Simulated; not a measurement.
# States layer by layer in La/Ir(111)

The density of states of La/Ir(111), projected onto the atoms of each layer (PBE, 7 × 7 k-points in the plane). Symbols along the top name the layers, the dashed line is the Fermi level. The brightest or darkest 1 % of values share one colour.

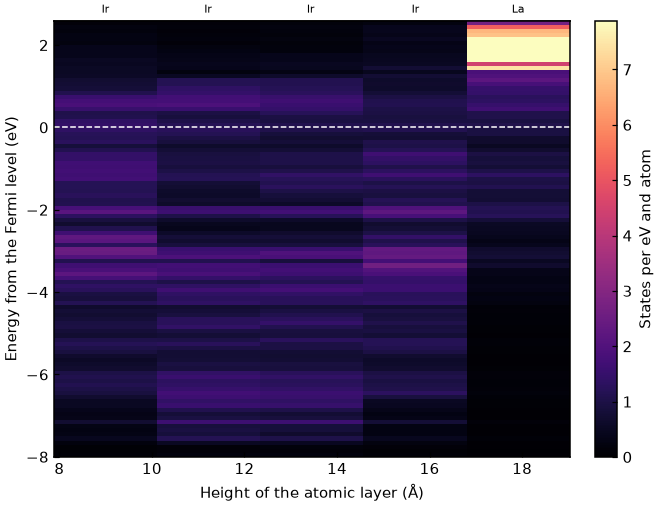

Within 1 eV of the Fermi level the Ir layer at 9.0 Å has the most states, 1.33 per eV and atom, and several layers, among them the La one at 17.9 Å, the fewest, 1.04. There is one La atom to 25.5 Å² of surface. La sits on the upper face alone, in hcp hollows; whether it would rather sit elsewhere isn't told here. The lower face is bare. Only some of the empty bands were computed, so the map stops below the last of them and may lack states near its top. Spin–orbit coupling is left out.

The run (relaxation of atoms and DOS, PBE, LaIr16, 17 atoms, k-mesh 7×7×1, cutoff 420 eV) took 4.9 min on 4 threads of Arm Neoverse V2, shared host.
